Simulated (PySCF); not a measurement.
# SiNH7O: NMR shielding calculation

SiNH7O, SMILES [SiH4].NO, computed with GIAO PBE0/pcSseg-2 NMR shielding, non-relativistic, gas phase (PySCF 2.14.0).

The geometry comes from this level: PBE0-D3(BJ)/def2-SVPD. Figures and captions count atoms from 1; the log counts them from 0 in places.

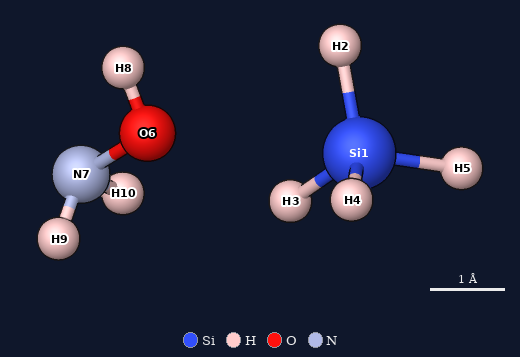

Figure 1. The input geometry (ball-and-stick view, seen at a tilt; atoms are numbered from 1 in the order of the input). Bond lengths as drawn: H–N 1.02 Å, H–O 0.96 Å, H–Si 1.49 to 1.50 Å and N–O 1.41 Å.

Results in brief:

| quantity | value |
| --- | --- |
| outcome | converged |
| total energy | −423.398011 hartree |
| HOMO | −7.59 eV |
| LUMO | 0.42 eV |
| dipole moment | 0.74 D |
| isotropic shielding, Si | 442.7 ppm |
| isotropic shielding, H | 26.7 to 28.7 ppm |
| isotropic shielding, O | 257.9 ppm |
| isotropic shielding, N | 137.5 ppm |
| hardware | 1 CPU thread, shared host |
| wall time | 34 s |
| peak memory | 0.8 GiB |

Input file:
```
{"job": {"kind": "nmr", "xc": "PBE0", "basis": "pcSseg-2"}, "charge": 0, "multiplicity": 1, "parts": [{"atoms": "0-4", "charge": 0, "multiplicity": 1}, {"atoms": "5-9", "charge": 0, "multiplicity": 1}]}
Si     0.010222     0.098732    -0.148154
H     -0.313817    -0.865656    -1.237469
H     -0.671749     1.405486    -0.387138
H      1.481286     0.286669    -0.022070
H     -0.514274    -0.453944     1.139221
O      0.960542     1.403373    -2.707960
N      0.285101     2.612851    -2.978408
H      0.866631     0.895879    -3.519378
H      0.956007     3.345785    -2.752698
H     -0.450003     2.673948    -2.273159
```

The first line tells a small driver script what to run in PySCF; the rest is the geometry in Å.

Command:
```bash
OMP_NUM_THREADS=1 python <driver script> task.json out
```

Output:
```
coarse grid: 8112 points
cycle   1  E = -423.3480637367  dE = -1.703e-01  |g| = 5.232e-01  |ddm| = 1.962e+00
cycle   2  E = -423.3020261161  dE =  4.604e-02  |g| = 7.313e-01  |ddm| = 6.987e-01
cycle   3  E = -423.3955051382  dE = -9.348e-02  |g| = 8.830e-02  |ddm| = 4.207e-01
cycle   4  E = -423.3966535165  dE = -1.148e-03  |g| = 2.990e-02  |ddm| = 4.924e-02
cycle   5  E = -423.3968205055  dE = -1.670e-04  |g| = 7.674e-03  |ddm| = 1.939e-02
cycle   6  E = -423.3968318683  dE = -1.136e-05  |g| = 5.719e-04  |ddm| = 4.176e-03
cycle   7  E = -423.3968319330  dE = -6.471e-08  |g| = 1.061e-04  |ddm| = 4.868e-04
final grid: 71736 points
cycle   8  E = -423.3980042978  dE = -4.551e-05  |g| = 6.304e-03  |ddm| = 2.264e-02
cycle   9  E = -423.3979948411  dE =  9.457e-06  |g| = 9.548e-03  |ddm| = 6.737e-03
cycle  10  E = -423.3980113576  dE = -1.652e-05  |g| = 7.062e-04  |ddm| = 4.181e-03
cycle  11  E = -423.3980114248  dE = -6.721e-08  |g| = 3.177e-04  |ddm| = 5.104e-04
cycle  12  E = -423.3980114432  dE = -1.846e-08  |g| = 3.364e-05  |ddm| = 1.859e-04
cycle  13  E = -423.3980114434  dE = -1.728e-10  |g| = 6.114e-06  |ddm| = 2.450e-05
converged SCF energy = -423.3980114434

GIAO shielding tensors (ppm)
atom      isotropic    diamagn.    paramagn.     s11        s22        s33       span
  0 Si     442.710     879.336    -436.626    440.388    442.544    445.198      4.810
  1 H       27.644      30.012      -2.368     24.496     27.093     31.344      6.849
  2 H       27.841      30.558      -2.718     25.074     27.488     30.960      5.886
  3 H       27.499      29.659      -2.160     24.290     26.869     31.339      7.050
  4 H       27.705      29.326      -1.621     25.181     25.234     32.701      7.520
  5 O      257.880     395.792    -137.913    218.495    229.031    326.114    107.619
  6 N      137.457     311.022    -173.566     58.718     97.354    256.299    197.581
  7 H       28.690      31.935      -3.245     19.964     26.527     39.579     19.615
  8 H       26.926      28.054      -1.127     22.096     24.766     33.917     11.822
  9 H       26.666      30.067      -3.401     21.578     26.006     32.414     10.836

== part 1 alone, relaxed ==
coarse grid: 4104 points
cycle   1  E = -291.7573975266  dE = -2.958e-01  |g| = 9.781e-02  |ddm| = 1.412e+00
cycle   2  E = -291.7588664233  dE = -1.469e-03  |g| = 3.638e-02  |ddm| = 8.313e-02
cycle   3  E = -291.7589463307  dE = -7.991e-05  |g| = 5.576e-03  |ddm| = 1.876e-02
cycle   4  E = -291.7589505834  dE = -4.253e-06  |g| = 1.113e-03  |ddm| = 5.164e-03
final grid: 33416 points
cycle   5  E = -291.7630798352  dE = -1.086e-05  |g| = 1.646e-03  |ddm| = 9.468e-03
cycle   6  E = -291.7630800041  dE = -1.689e-07  |g| = 9.302e-04  |ddm| = 1.793e-03
cycle   7  E = -291.7630801218  dE = -1.177e-07  |g| = 7.093e-05  |ddm| = 6.717e-04
cycle   8  E = -291.7630801226  dE = -8.463e-10  |g| = 4.390e-06  |ddm| = 6.328e-05
converged SCF energy = -291.7630801226

GIAO shielding tensors (ppm)
atom      isotropic    diamagn.    paramagn.     s11        s22        s33       span
  0 Si     447.367     878.537    -431.170    447.365    447.368    447.368      0.003
  1 H       27.694      28.517      -0.823     25.450     25.450     32.182      6.732
  2 H       27.694      28.518      -0.824     25.450     25.450     32.182      6.732
  3 H       27.694      28.521      -0.827     25.450     25.450     32.182      6.732
  4 H       27.694      28.518      -0.824     25.450     25.450     32.182      6.732

== part 2 alone, relaxed ==
coarse grid: 4008 points
cycle   1  E = -131.5858411434  dE =  1.043e-01  |g| = 5.271e-01  |ddm| = 1.359e+00
cycle   2  E = -131.5385078816  dE =  4.733e-02  |g| = 7.426e-01  |ddm| = 6.402e-01
cycle   3  E = -131.6346473061  dE = -9.614e-02  |g| = 8.062e-02  |ddm| = 3.764e-01
cycle   4  E = -131.6355929806  dE = -9.457e-04  |g| = 3.037e-02  |ddm| = 4.733e-02
cycle   5  E = -131.6357674219  dE = -1.744e-04  |g| = 6.179e-03  |ddm| = 1.804e-02
cycle   6  E = -131.6357747360  dE = -7.314e-06  |g| = 4.897e-04  |ddm| = 3.119e-03
final grid: 38320 points
cycle   7  E = -131.6328089815  dE = -2.952e-05  |g| = 6.377e-03  |ddm| = 1.380e-02
cycle   8  E = -131.6327988438  dE =  1.014e-05  |g| = 9.838e-03  |ddm| = 6.805e-03
cycle   9  E = -131.6328164263  dE = -1.758e-05  |g| = 6.483e-04  |ddm| = 4.148e-03
cycle  10  E = -131.6328164910  dE = -6.469e-08  |g| = 2.387e-04  |ddm| = 4.223e-04
cycle  11  E = -131.6328165013  dE = -1.035e-08  |g| = 1.828e-05  |ddm| = 1.358e-04
cycle  12  E = -131.6328165014  dE = -7.572e-11  |g| = 3.627e-06  |ddm| = 1.841e-05
converged SCF energy = -131.6328165014

GIAO shielding tensors (ppm)
atom      isotropic    diamagn.    paramagn.     s11        s22        s33       span
  0 O      263.402     381.726    -118.324    219.695    226.613    343.899    124.204
  1 N      137.621     307.282    -169.661     56.953     95.700    260.209    203.256
  2 H       28.663      30.652      -1.989     20.066     26.382     39.540     19.474
  3 H       26.802      29.730      -2.928     21.953     24.990     33.462     11.509
  4 H       26.808      29.729      -2.922     21.977     24.988     33.458     11.481
```

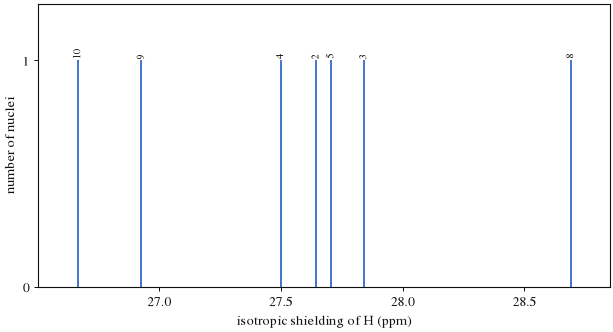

Figure 2. Isotropic shieldings of the hydrogen nuclei in this fixed geometry, labelled by atom number; shielding grows to the right, so chemical shift grows to the left. The least shielded is H10 (26.7 ppm), the most shielded H8 (28.7 ppm).

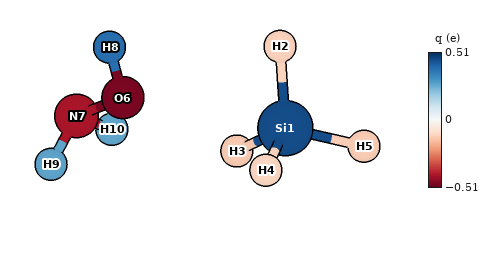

Figure 3. IAO charges, as the colour of each atom (ball-and-stick view, seen at a tilt; atoms are numbered from 1 in the order of the input). By element: Si +0.45, H −0.13 to +0.39, O −0.48 and N −0.42 e.

Hardware: one thread of Arm Neoverse N1. The machine was shared with other jobs.
